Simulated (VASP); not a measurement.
# 1T-BiTeI monolayer: electron bands

1T-BiTeI monolayer, a = 4.356 Å in the plane. The plot shows bands taken from an r²SCAN calculation by VASP (a plane-wave cutoff of 350 eV and 9 × 9 × 1 k-points). Dots are the computed points. Zero is the top of the valence band.

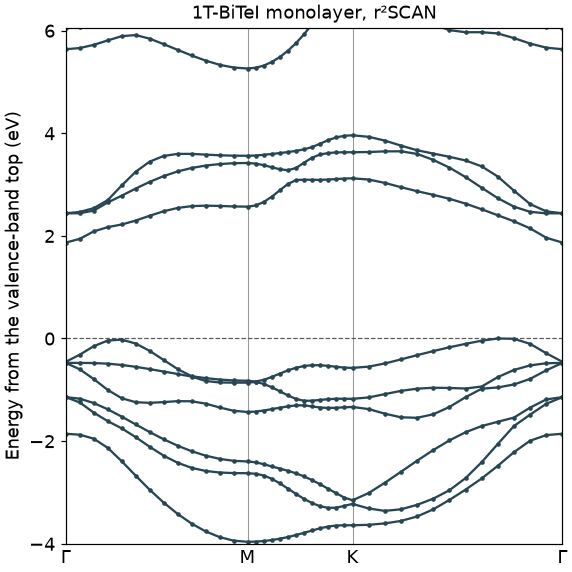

On the lines shown, the highest filled state is between Γ and K (about 31 % of the way from Γ), the lowest empty one at Γ. The gap between them is 1.87 eV and indirect; the smallest vertical gap is 2.21 eV, between Γ and M (about 23 % of the way from Γ). The top valence bands (6 of them) reach down to −4.0 eV. Spin–orbit coupling is left out.

| point | highest filled (eV) | lowest empty (eV) | difference (eV) |
| --- | --- | --- | --- |
| Γ | −0.45 | 1.87 | 2.32 |
| M | −0.82 | 2.57 | 3.39 |
| K | −0.57 | 3.12 | 3.69 |

Measured cost: 39 s on 4 MPI ranks of Intel Xeon 6975P-C (Granite Rapids), shared host (VASP, SCF and bands, r2SCAN+rVV10, BiTeI, 3 atoms, k-mesh 9×9×1, cutoff 350 eV).
